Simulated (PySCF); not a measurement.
```xyz
4
charge 0, multiplicity 1
B    -0.2856   -0.7569   -0.2562
H    -1.2658   -0.0872   -0.1357
H     0.2906   -0.7889   -1.3008
H     0.1185   -1.3949    0.6678
```

Work out the structure from the coordinates.

Formula BH3. The point group is D3h. All atoms lie on one plane. Coordination: 1 B trigonal planar.

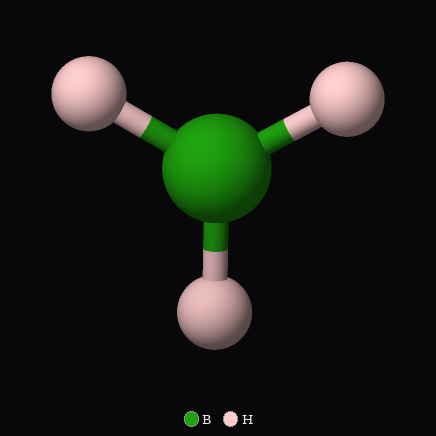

Source: calculation with PySCF.

Run time: the PBE-D4/def2-TZVPP run behind this (4 atoms in its input) took 4.5 s of wall time on 4 threads of AMD EPYC. The host was shared, so the time is rough.
